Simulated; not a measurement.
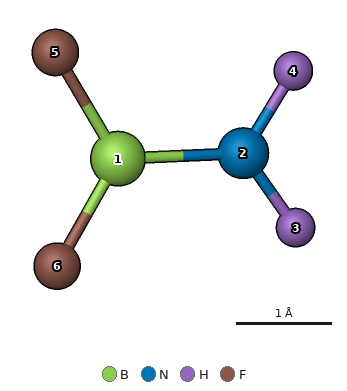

The structure as given in the input (ball-and-stick view, seen at a tilt; atoms are numbered from 1 in the order of the input). Bond lengths as drawn: B–F 1.33 to 1.36 Å, B–N 1.41 Å and H–N 0.99 to 1.01 Å.

## Molecular dynamics of BNH2F2 (part 1 of 5)

System: BNH2F2.
Method: RKS B3LYP/def2-SVP.

It belongs to a series of runs on one base structure; here: dynamics from the last frame of an earlier run. Figures and captions count atoms from 1; the log counts them from 0 in places.

The input:
```yaml
crystal:
  periodic: [false, false, false]
  atoms:
    - { symbol: B, position_ang: [0.093835, -0.10719, 0.007314] }
    - { symbol: "N", position_ang: [0.242076, -0.209004, 1.402783] }
    - { symbol: H, position_ang: [-0.369862, -0.699493, 2.013511] }
    - { symbol: H, position_ang: [0.949802, 0.31783, 1.903369] }
    - { symbol: F, position_ang: [0.940336, 0.644795, -0.747941] }
    - { symbol: F, position_ang: [-0.951595, -0.57693, -0.658053] }
basis:
  gaussian: { orbitals: def2-SVP }
hamiltonian:
  xc: b3lyp
md:
  timestep: 0.5
  n_steps: 166
  ensemble: nvt_langevin
  temperature: 700.0
  initial_velocities: maxwell_boltzmann
  seed: 621065
  friction: 0.05
```

Machine: 1 thread of Arm Neoverse V1, 24 GiB of memory available, shared host.

Launch command:
```bash
dft run input.yaml --threads 1 --pin off --max-ram 2048MiB --backend cpu --events-out ev --progress --plain --runs-dir out
```

Log:
```
Engine: dft, aarch64-unknown-linux-gnu
Functional definition: B3LYP
  parameter a0 = 0.2
  parameter ax = 0.72
  parameter ac = 0.81
  exchange = (1 - a0 - ax)*slater_x + ax*b88_x + a0*exact_x
  correlation = (1 - ac)*vwn_rpa_c + ac*lyp_c
713 factors; integrals over basis functions are off by at most 3.2e-4 eV
mean field evaluation 1: about -7625.2768 eV, gradient 5.9e1 eV
mean field evaluation 2: about -7619.7228 eV, gradient 7.8e1 eV
mean field evaluation 4: about -7631.4340 eV, gradient 2.9e0 eV
mean field evaluation 8: about -7631.4489 eV, gradient 1.6e-2 eV
mean field -7631.44894814 eV, -280.4505760621 hartree, gradient 7.0e-5 eV, S^2 0.000000; 0 other end points of the search recorded, 0 dependent functions left out
the calculation of the forces begins
reference -7631.44912926 eV, -280.4505827181 hartree; 16, 16 occupied and 50, 50 virtual orbitals, 713 factors
md step     0: t =     0.00 fs  T =   583.3 K  F+E_penalty+E_count = -7631.44894814 eV  E_kin = 0.452410 eV  (22 SCF iters)
these checks for a lower state are left out or cut short: starts, cluster_reference, orbital_swaps, neighbouring_geometries, increment
713 factors; integrals over basis functions are off by at most 3.2e-4 eV
mean field evaluation 16: about -7631.4533 eV, gradient 6.4e-6 eV
mean field -7631.45329853 eV, -280.4507359362 hartree, gradient 4.0e-5 eV, S^2 0.000000; 0 other end points of the search recorded, 0 dependent functions left out
the calculation of the forces begins
reference -7631.45347992 eV, -280.4507426019 hartree; 16, 16 occupied and 50, 50 virtual orbitals, 713 factors
md step     1: t =     0.50 fs  T =   523.3 K  F+E_penalty+E_count = -7631.45329853 eV  E_kin = 0.405848 eV  (24 SCF iters)
[... from here on the SCF iterations and repeated set-up lines of each step are left out, up to the last step ...]
md step     2: t =     1.00 fs  T =   629.7 K  F+E_penalty+E_count = -7631.45504263 eV  E_kin = 0.488397 eV  (24 SCF iters)
md step     3: t =     1.50 fs  T =   665.0 K  F+E_penalty+E_count = -7631.45116752 eV  E_kin = 0.515734 eV  (23 SCF iters)
md step     4: t =     2.00 fs  T =   676.2 K  F+E_penalty+E_count = -7631.44051218 eV  E_kin = 0.524399 eV  (24 SCF iters)
md step     5: t =     2.50 fs  T =   522.4 K  F+E_penalty+E_count = -7631.42410796 eV  E_kin = 0.405137 eV  (24 SCF iters)
md step     6: t =     3.00 fs  T =   498.2 K  F+E_penalty+E_count = -7631.40569777 eV  E_kin = 0.386362 eV  (24 SCF iters)
md step     7: t =     3.50 fs  T =   516.6 K  F+E_penalty+E_count = -7631.39421731 eV  E_kin = 0.400662 eV  (24 SCF iters)
md step     8: t =     4.00 fs  T =   509.1 K  F+E_penalty+E_count = -7631.39236347 eV  E_kin = 0.394800 eV  (24 SCF iters)
md step     9: t =     4.50 fs  T =   597.5 K  F+E_penalty+E_count = -7631.39153726 eV  E_kin = 0.463421 eV  (24 SCF iters)
md step    10: t =     5.00 fs  T =   525.2 K  F+E_penalty+E_count = -7631.38890941 eV  E_kin = 0.407338 eV  (23 SCF iters)
md step    11: t =     5.50 fs  T =   519.5 K  F+E_penalty+E_count = -7631.38624088 eV  E_kin = 0.402921 eV  (24 SCF iters)
md step    12: t =     6.00 fs  T =   596.6 K  F+E_penalty+E_count = -7631.37765566 eV  E_kin = 0.462715 eV  (23 SCF iters)
md step    13: t =     6.50 fs  T =   681.4 K  F+E_penalty+E_count = -7631.36370806 eV  E_kin = 0.528474 eV  (23 SCF iters)
md step    14: t =     7.00 fs  T =   598.7 K  F+E_penalty+E_count = -7631.34690799 eV  E_kin = 0.464337 eV  (24 SCF iters)
md step    15: t =     7.50 fs  T =   588.9 K  F+E_penalty+E_count = -7631.32886286 eV  E_kin = 0.456729 eV  (24 SCF iters)
md step    16: t =     8.00 fs  T =   477.2 K  F+E_penalty+E_count = -7631.31395800 eV  E_kin = 0.370096 eV  (24 SCF iters)
md step    17: t =     8.50 fs  T =   538.2 K  F+E_penalty+E_count = -7631.30655708 eV  E_kin = 0.417383 eV  (24 SCF iters)
md step    18: t =     9.00 fs  T =   560.6 K  F+E_penalty+E_count = -7631.30374334 eV  E_kin = 0.434802 eV  (24 SCF iters)
md step    19: t =     9.50 fs  T =   495.9 K  F+E_penalty+E_count = -7631.30300456 eV  E_kin = 0.384579 eV  (25 SCF iters)
md step    20: t =    10.00 fs  T =   545.0 K  F+E_penalty+E_count = -7631.29999091 eV  E_kin = 0.422686 eV  (24 SCF iters)
md step    21: t =    10.50 fs  T =   615.5 K  F+E_penalty+E_count = -7631.29301116 eV  E_kin = 0.477326 eV  (24 SCF iters)
md step    22: t =    11.00 fs  T =   574.0 K  F+E_penalty+E_count = -7631.28177566 eV  E_kin = 0.445172 eV  (24 SCF iters)
md step    23: t =    11.50 fs  T =   630.7 K  F+E_penalty+E_count = -7631.26628081 eV  E_kin = 0.489138 eV  (25 SCF iters)
md step    24: t =    12.00 fs  T =   650.5 K  F+E_penalty+E_count = -7631.24633141 eV  E_kin = 0.504487 eV  (24 SCF iters)
md step    25: t =    12.50 fs  T =   614.4 K  F+E_penalty+E_count = -7631.22273376 eV  E_kin = 0.476519 eV  (23 SCF iters)
md step    26: t =    13.00 fs  T =   527.3 K  F+E_penalty+E_count = -7631.20119879 eV  E_kin = 0.408968 eV  (25 SCF iters)
md step    27: t =    13.50 fs  T =   646.1 K  F+E_penalty+E_count = -7631.18347692 eV  E_kin = 0.501087 eV  (24 SCF iters)
md step    28: t =    14.00 fs  T =   486.3 K  F+E_penalty+E_count = -7631.16678550 eV  E_kin = 0.377145 eV  (23 SCF iters)
md step    29: t =    14.50 fs  T =   498.5 K  F+E_penalty+E_count = -7631.14754400 eV  E_kin = 0.386648 eV  (24 SCF iters)
md step    30: t =    15.00 fs  T =   499.8 K  F+E_penalty+E_count = -7631.12374954 eV  E_kin = 0.387616 eV  (25 SCF iters)
md step    31: t =    15.50 fs  T =   491.7 K  F+E_penalty+E_count = -7631.09733768 eV  E_kin = 0.381346 eV  (24 SCF iters)
md step    32: t =    16.00 fs  T =   448.0 K  F+E_penalty+E_count = -7631.07105480 eV  E_kin = 0.347486 eV  (24 SCF iters)
md step    33: t =    16.50 fs  T =   378.3 K  F+E_penalty+E_count = -7631.05243361 eV  E_kin = 0.293379 eV  (24 SCF iters)
md step    34: t =    17.00 fs  T =   390.2 K  F+E_penalty+E_count = -7631.03633357 eV  E_kin = 0.302653 eV  (24 SCF iters)
md step    35: t =    17.50 fs  T =   292.2 K  F+E_penalty+E_count = -7631.02404476 eV  E_kin = 0.226600 eV  (24 SCF iters)
md step    36: t =    18.00 fs  T =   320.0 K  F+E_penalty+E_count = -7631.02321469 eV  E_kin = 0.248171 eV  (24 SCF iters)
md step    37: t =    18.50 fs  T =   478.3 K  F+E_penalty+E_count = -7631.03195995 eV  E_kin = 0.370939 eV  (25 SCF iters)
md step    38: t =    19.00 fs  T =   360.3 K  F+E_penalty+E_count = -7631.04214456 eV  E_kin = 0.279408 eV  (24 SCF iters)
md step    39: t =    19.50 fs  T =   402.7 K  F+E_penalty+E_count = -7631.04989610 eV  E_kin = 0.312347 eV  (25 SCF iters)
md step    40: t =    20.00 fs  T =   352.8 K  F+E_penalty+E_count = -7631.05593741 eV  E_kin = 0.273604 eV  (24 SCF iters)
md step    41: t =    20.50 fs  T =   351.0 K  F+E_penalty+E_count = -7631.06335498 eV  E_kin = 0.272215 eV  (25 SCF iters)
md step    42: t =    21.00 fs  T =   437.8 K  F+E_penalty+E_count = -7631.07278771 eV  E_kin = 0.339531 eV  (24 SCF iters)
md step    43: t =    21.50 fs  T =   570.4 K  F+E_penalty+E_count = -7631.08412422 eV  E_kin = 0.442404 eV  (23 SCF iters)
md step    44: t =    22.00 fs  T =   563.6 K  F+E_penalty+E_count = -7631.10257932 eV  E_kin = 0.437091 eV  (24 SCF iters)
md step    45: t =    22.50 fs  T =   671.8 K  F+E_penalty+E_count = -7631.13471597 eV  E_kin = 0.520983 eV  (24 SCF iters)
md step    46: t =    23.00 fs  T =   698.2 K  F+E_penalty+E_count = -7631.17183055 eV  E_kin = 0.541478 eV  (24 SCF iters)
md step    47: t =    23.50 fs  T =   676.8 K  F+E_penalty+E_count = -7631.19973818 eV  E_kin = 0.524901 eV  (24 SCF iters)
md step    48: t =    24.00 fs  T =   533.6 K  F+E_penalty+E_count = -7631.21430467 eV  E_kin = 0.413821 eV  (24 SCF iters)
md step    49: t =    24.50 fs  T =   568.6 K  F+E_penalty+E_count = -7631.21338560 eV  E_kin = 0.440946 eV  (24 SCF iters)
md step    50: t =    25.00 fs  T =   514.0 K  F+E_penalty+E_count = -7631.20695247 eV  E_kin = 0.398635 eV  (25 SCF iters)
md step    51: t =    25.50 fs  T =   479.2 K  F+E_penalty+E_count = -7631.20489264 eV  E_kin = 0.371626 eV  (25 SCF iters)
md step    52: t =    26.00 fs  T =   505.2 K  F+E_penalty+E_count = -7631.20824315 eV  E_kin = 0.391848 eV  (25 SCF iters)
md step    53: t =    26.50 fs  T =   584.7 K  F+E_penalty+E_count = -7631.21705503 eV  E_kin = 0.453443 eV  (25 SCF iters)
md step    54: t =    27.00 fs  T =   471.6 K  F+E_penalty+E_count = -7631.22648785 eV  E_kin = 0.365791 eV  (24 SCF iters)
md step    55: t =    27.50 fs  T =   478.2 K  F+E_penalty+E_count = -7631.23654199 eV  E_kin = 0.370854 eV  (23 SCF iters)
md step    56: t =    28.00 fs  T =   461.1 K  F+E_penalty+E_count = -7631.24293004 eV  E_kin = 0.357630 eV  (24 SCF iters)
md step    57: t =    28.50 fs  T =   524.8 K  F+E_penalty+E_count = -7631.25010152 eV  E_kin = 0.406979 eV  (24 SCF iters)
md step    58: t =    29.00 fs  T =   637.6 K  F+E_penalty+E_count = -7631.25909973 eV  E_kin = 0.494475 eV  (24 SCF iters)
md step    59: t =    29.50 fs  T =   806.1 K  F+E_penalty+E_count = -7631.26565554 eV  E_kin = 0.625204 eV  (24 SCF iters)
md step    60: t =    30.00 fs  T =   647.2 K  F+E_penalty+E_count = -7631.26837639 eV  E_kin = 0.501964 eV  (25 SCF iters)
md step    61: t =    30.50 fs  T =   703.2 K  F+E_penalty+E_count = -7631.26495254 eV  E_kin = 0.545353 eV  (25 SCF iters)
md step    62: t =    31.00 fs  T =   747.7 K  F+E_penalty+E_count = -7631.26221714 eV  E_kin = 0.579898 eV  (25 SCF iters)
md step    63: t =    31.50 fs  T =   771.9 K  F+E_penalty+E_count = -7631.27722695 eV  E_kin = 0.598625 eV  (23 SCF iters)
md step    64: t =    32.00 fs  T =   981.6 K  F+E_penalty+E_count = -7631.31259762 eV  E_kin = 0.761291 eV  (24 SCF iters)
md step    65: t =    32.50 fs  T =  1113.8 K  F+E_penalty+E_count = -7631.35636376 eV  E_kin = 0.863801 eV  (24 SCF iters)
md step    66: t =    33.00 fs  T =  1112.3 K  F+E_penalty+E_count = -7631.39509559 eV  E_kin = 0.862637 eV  (24 SCF iters)
md step    67: t =    33.50 fs  T =  1068.2 K  F+E_penalty+E_count = -7631.41892176 eV  E_kin = 0.828466 eV  (24 SCF iters)
md step    68: t =    34.00 fs  T =  1154.1 K  F+E_penalty+E_count = -7631.42348741 eV  E_kin = 0.895056 eV  (24 SCF iters)
md step    69: t =    34.50 fs  T =  1127.7 K  F+E_penalty+E_count = -7631.41264785 eV  E_kin = 0.874613 eV  (23 SCF iters)
md step    70: t =    35.00 fs  T =  1149.7 K  F+E_penalty+E_count = -7631.39157218 eV  E_kin = 0.891627 eV  (24 SCF iters)
md step    71: t =    35.50 fs  T =   992.9 K  F+E_penalty+E_count = -7631.36715738 eV  E_kin = 0.770018 eV  (24 SCF iters)
md step    72: t =    36.00 fs  T =  1042.1 K  F+E_penalty+E_count = -7631.35415843 eV  E_kin = 0.808223 eV  (24 SCF iters)
md step    73: t =    36.50 fs  T =  1119.6 K  F+E_penalty+E_count = -7631.35116284 eV  E_kin = 0.868312 eV  (23 SCF iters)
md step    74: t =    37.00 fs  T =  1093.8 K  F+E_penalty+E_count = -7631.35597910 eV  E_kin = 0.848305 eV  (24 SCF iters)
md step    75: t =    37.50 fs  T =  1236.5 K  F+E_penalty+E_count = -7631.36647276 eV  E_kin = 0.958959 eV  (24 SCF iters)
md step    76: t =    38.00 fs  T =  1149.4 K  F+E_penalty+E_count = -7631.36688655 eV  E_kin = 0.891401 eV  (24 SCF iters)
md step    77: t =    38.50 fs  T =  1106.3 K  F+E_penalty+E_count = -7631.35821539 eV  E_kin = 0.858014 eV  (24 SCF iters)
md step    78: t =    39.00 fs  T =  1001.9 K  F+E_penalty+E_count = -7631.34991392 eV  E_kin = 0.777010 eV  (23 SCF iters)
md step    79: t =    39.50 fs  T =   928.1 K  F+E_penalty+E_count = -7631.34790007 eV  E_kin = 0.719815 eV  (24 SCF iters)
md step    80: t =    40.00 fs  T =   837.2 K  F+E_penalty+E_count = -7631.35209849 eV  E_kin = 0.649294 eV  (24 SCF iters)
md step    81: t =    40.50 fs  T =   885.7 K  F+E_penalty+E_count = -7631.36196574 eV  E_kin = 0.686914 eV  (24 SCF iters)
md step    82: t =    41.00 fs  T =   832.7 K  F+E_penalty+E_count = -7631.36867224 eV  E_kin = 0.645845 eV  (24 SCF iters)
md step    83: t =    41.50 fs  T =   830.2 K  F+E_penalty+E_count = -7631.37225356 eV  E_kin = 0.643904 eV  (24 SCF iters)
md step    84: t =    42.00 fs  T =   787.1 K  F+E_penalty+E_count = -7631.37885910 eV  E_kin = 0.610442 eV  (24 SCF iters)
md step    85: t =    42.50 fs  T =   719.3 K  F+E_penalty+E_count = -7631.38477320 eV  E_kin = 0.557824 eV  (25 SCF iters)
md step    86: t =    43.00 fs  T =   859.2 K  F+E_penalty+E_count = -7631.38928209 eV  E_kin = 0.666376 eV  (25 SCF iters)
md step    87: t =    43.50 fs  T =   887.8 K  F+E_penalty+E_count = -7631.39386549 eV  E_kin = 0.688575 eV  (24 SCF iters)
md step    88: t =    44.00 fs  T =  1055.1 K  F+E_penalty+E_count = -7631.39541925 eV  E_kin = 0.818298 eV  (23 SCF iters)
md step    89: t =    44.50 fs  T =   997.2 K  F+E_penalty+E_count = -7631.38569075 eV  E_kin = 0.773351 eV  (23 SCF iters)
md step    90: t =    45.00 fs  T =   862.8 K  F+E_penalty+E_count = -7631.36565081 eV  E_kin = 0.669153 eV  (25 SCF iters)
md step    91: t =    45.50 fs  T =   773.2 K  F+E_penalty+E_count = -7631.34157412 eV  E_kin = 0.599697 eV  (24 SCF iters)
md step    92: t =    46.00 fs  T =   810.6 K  F+E_penalty+E_count = -7631.31385782 eV  E_kin = 0.628638 eV  (24 SCF iters)
md step    93: t =    46.50 fs  T =   769.5 K  F+E_penalty+E_count = -7631.28149150 eV  E_kin = 0.596794 eV  (24 SCF iters)
md step    94: t =    47.00 fs  T =   730.2 K  F+E_penalty+E_count = -7631.24964283 eV  E_kin = 0.566323 eV  (25 SCF iters)
md step    95: t =    47.50 fs  T =   732.9 K  F+E_penalty+E_count = -7631.22550991 eV  E_kin = 0.568441 eV  (24 SCF iters)
md step    96: t =    48.00 fs  T =   679.2 K  F+E_penalty+E_count = -7631.20666045 eV  E_kin = 0.526794 eV  (23 SCF iters)
md step    97: t =    48.50 fs  T =   709.7 K  F+E_penalty+E_count = -7631.18733978 eV  E_kin = 0.550384 eV  (23 SCF iters)
md step    98: t =    49.00 fs  T =   583.8 K  F+E_penalty+E_count = -7631.16450101 eV  E_kin = 0.452811 eV  (24 SCF iters)
md step    99: t =    49.50 fs  T =   535.1 K  F+E_penalty+E_count = -7631.14142554 eV  E_kin = 0.414964 eV  (24 SCF iters)
md step   100: t =    50.00 fs  T =   446.9 K  F+E_penalty+E_count = -7631.12636307 eV  E_kin = 0.346579 eV  (24 SCF iters)
md step   101: t =    50.50 fs  T =   614.0 K  F+E_penalty+E_count = -7631.13326843 eV  E_kin = 0.476228 eV  (23 SCF iters)
md step   102: t =    51.00 fs  T =   601.6 K  F+E_penalty+E_count = -7631.16405028 eV  E_kin = 0.466598 eV  (23 SCF iters)
md step   103: t =    51.50 fs  T =   769.1 K  F+E_penalty+E_count = -7631.21357780 eV  E_kin = 0.596504 eV  (23 SCF iters)
md step   104: t =    52.00 fs  T =   980.7 K  F+E_penalty+E_count = -7631.27242126 eV  E_kin = 0.760622 eV  (23 SCF iters)
md step   105: t =    52.50 fs  T =  1005.6 K  F+E_penalty+E_count = -7631.32697726 eV  E_kin = 0.779915 eV  (24 SCF iters)
md step   106: t =    53.00 fs  T =   934.3 K  F+E_penalty+E_count = -7631.35997891 eV  E_kin = 0.724582 eV  (24 SCF iters)
md step   107: t =    53.50 fs  T =   836.4 K  F+E_penalty+E_count = -7631.36641923 eV  E_kin = 0.648695 eV  (24 SCF iters)
md step   108: t =    54.00 fs  T =   859.7 K  F+E_penalty+E_count = -7631.35416710 eV  E_kin = 0.666723 eV  (24 SCF iters)
md step   109: t =    54.50 fs  T =   840.2 K  F+E_penalty+E_count = -7631.33507798 eV  E_kin = 0.651590 eV  (24 SCF iters)
md step   110: t =    55.00 fs  T =   736.0 K  F+E_penalty+E_count = -7631.31999816 eV  E_kin = 0.570794 eV  (25 SCF iters)
md step   111: t =    55.50 fs  T =   746.1 K  F+E_penalty+E_count = -7631.31015537 eV  E_kin = 0.578670 eV  (25 SCF iters)
md step   112: t =    56.00 fs  T =   658.0 K  F+E_penalty+E_count = -7631.30856003 eV  E_kin = 0.510334 eV  (25 SCF iters)
md step   113: t =    56.50 fs  T =   621.7 K  F+E_penalty+E_count = -7631.31410195 eV  E_kin = 0.482180 eV  (25 SCF iters)
md step   114: t =    57.00 fs  T =   742.3 K  F+E_penalty+E_count = -7631.31988832 eV  E_kin = 0.575708 eV  (24 SCF iters)
md step   115: t =    57.50 fs  T =   826.7 K  F+E_penalty+E_count = -7631.31041816 eV  E_kin = 0.641184 eV  (23 SCF iters)
md step   116: t =    58.00 fs  T =   763.0 K  F+E_penalty+E_count = -7631.27080277 eV  E_kin = 0.591778 eV  (23 SCF iters)
md step   117: t =    58.50 fs  T =   739.4 K  F+E_penalty+E_count = -7631.20840045 eV  E_kin = 0.573482 eV  (23 SCF iters)
md step   118: t =    59.00 fs  T =   560.1 K  F+E_penalty+E_count = -7631.14163689 eV  E_kin = 0.434354 eV  (24 SCF iters)
md step   119: t =    59.50 fs  T =   515.1 K  F+E_penalty+E_count = -7631.10265623 eV  E_kin = 0.399476 eV  (24 SCF iters)
md step   120: t =    60.00 fs  T =   460.7 K  F+E_penalty+E_count = -7631.10397257 eV  E_kin = 0.357267 eV  (24 SCF iters)
md step   121: t =    60.50 fs  T =   555.8 K  F+E_penalty+E_count = -7631.13002249 eV  E_kin = 0.431090 eV  (23 SCF iters)
md step   122: t =    61.00 fs  T =   657.2 K  F+E_penalty+E_count = -7631.17195571 eV  E_kin = 0.509669 eV  (23 SCF iters)
md step   123: t =    61.50 fs  T =   762.4 K  F+E_penalty+E_count = -7631.20586872 eV  E_kin = 0.591267 eV  (24 SCF iters)
md step   124: t =    62.00 fs  T =   832.2 K  F+E_penalty+E_count = -7631.20563232 eV  E_kin = 0.645448 eV  (24 SCF iters)
md step   125: t =    62.50 fs  T =   794.9 K  F+E_penalty+E_count = -7631.17456873 eV  E_kin = 0.616504 eV  (23 SCF iters)
md step   126: t =    63.00 fs  T =   720.6 K  F+E_penalty+E_count = -7631.13562799 eV  E_kin = 0.558861 eV  (24 SCF iters)
md step   127: t =    63.50 fs  T =   704.4 K  F+E_penalty+E_count = -7631.09392456 eV  E_kin = 0.546288 eV  (24 SCF iters)
md step   128: t =    64.00 fs  T =   735.9 K  F+E_penalty+E_count = -7631.05069849 eV  E_kin = 0.570773 eV  (25 SCF iters)
md step   129: t =    64.50 fs  T =   829.8 K  F+E_penalty+E_count = -7631.03737280 eV  E_kin = 0.643582 eV  (25 SCF iters)
md step   130: t =    65.00 fs  T =   913.0 K  F+E_penalty+E_count = -7631.06258697 eV  E_kin = 0.708090 eV  (25 SCF iters)
md step   131: t =    65.50 fs  T =   983.4 K  F+E_penalty+E_count = -7631.11083441 eV  E_kin = 0.762709 eV  (24 SCF iters)
md step   132: t =    66.00 fs  T =  1213.9 K  F+E_penalty+E_count = -7631.16980992 eV  E_kin = 0.941486 eV  (24 SCF iters)
md step   133: t =    66.50 fs  T =  1427.5 K  F+E_penalty+E_count = -7631.22504552 eV  E_kin = 1.107133 eV  (24 SCF iters)
md step   134: t =    67.00 fs  T =  1419.9 K  F+E_penalty+E_count = -7631.25555459 eV  E_kin = 1.101202 eV  (24 SCF iters)
md step   135: t =    67.50 fs  T =  1397.3 K  F+E_penalty+E_count = -7631.25091010 eV  E_kin = 1.083653 eV  (24 SCF iters)
md step   136: t =    68.00 fs  T =  1271.5 K  F+E_penalty+E_count = -7631.19427417 eV  E_kin = 0.986089 eV  (24 SCF iters)
md step   137: t =    68.50 fs  T =  1117.9 K  F+E_penalty+E_count = -7631.09009615 eV  E_kin = 0.866967 eV  (24 SCF iters)
md step   138: t =    69.00 fs  T =  1135.0 K  F+E_penalty+E_count = -7631.00185312 eV  E_kin = 0.880273 eV  (23 SCF iters)
md step   139: t =    69.50 fs  T =  1151.4 K  F+E_penalty+E_count = -7630.98895397 eV  E_kin = 0.892985 eV  (24 SCF iters)
md step   140: t =    70.00 fs  T =  1274.0 K  F+E_penalty+E_count = -7631.05974837 eV  E_kin = 0.988053 eV  (25 SCF iters)
md step   141: t =    70.50 fs  T =  1298.4 K  F+E_penalty+E_count = -7631.14967202 eV  E_kin = 1.007005 eV  (23 SCF iters)
md step   142: t =    71.00 fs  T =  1308.5 K  F+E_penalty+E_count = -7631.20874078 eV  E_kin = 1.014837 eV  (24 SCF iters)
md step   143: t =    71.50 fs  T =  1265.9 K  F+E_penalty+E_count = -7631.21802603 eV  E_kin = 0.981813 eV  (24 SCF iters)
md step   144: t =    72.00 fs  T =  1156.7 K  F+E_penalty+E_count = -7631.18134087 eV  E_kin = 0.897095 eV  (24 SCF iters)
md step   145: t =    72.50 fs  T =  1130.6 K  F+E_penalty+E_count = -7631.11337371 eV  E_kin = 0.876862 eV  (25 SCF iters)
md step   146: t =    73.00 fs  T =   907.4 K  F+E_penalty+E_count = -7631.04251566 eV  E_kin = 0.703737 eV  (25 SCF iters)
md step   147: t =    73.50 fs  T =   827.8 K  F+E_penalty+E_count = -7630.99928227 eV  E_kin = 0.641972 eV  (25 SCF iters)
md step   148: t =    74.00 fs  T =   911.1 K  F+E_penalty+E_count = -7630.99478918 eV  E_kin = 0.706633 eV  (24 SCF iters)
md step   149: t =    74.50 fs  T =   861.9 K  F+E_penalty+E_count = -7631.01784564 eV  E_kin = 0.668462 eV  (24 SCF iters)
md step   150: t =    75.00 fs  T =  1002.7 K  F+E_penalty+E_count = -7631.07359431 eV  E_kin = 0.777617 eV  (24 SCF iters)
md step   151: t =    75.50 fs  T =  1141.4 K  F+E_penalty+E_count = -7631.14921938 eV  E_kin = 0.885234 eV  (24 SCF iters)
md step   152: t =    76.00 fs  T =  1221.7 K  F+E_penalty+E_count = -7631.22419565 eV  E_kin = 0.947499 eV  (24 SCF iters)
md step   153: t =    76.50 fs  T =  1112.2 K  F+E_penalty+E_count = -7631.28054870 eV  E_kin = 0.862546 eV  (23 SCF iters)
md step   154: t =    77.00 fs  T =  1082.5 K  F+E_penalty+E_count = -7631.29743874 eV  E_kin = 0.839535 eV  (23 SCF iters)
```

The B3LYP/def2-SVP dynamics run behind this (6 atoms in its input) took 4.5 min on one thread of Arm Neoverse V1. The machine was shared with other jobs. The program was a development build.
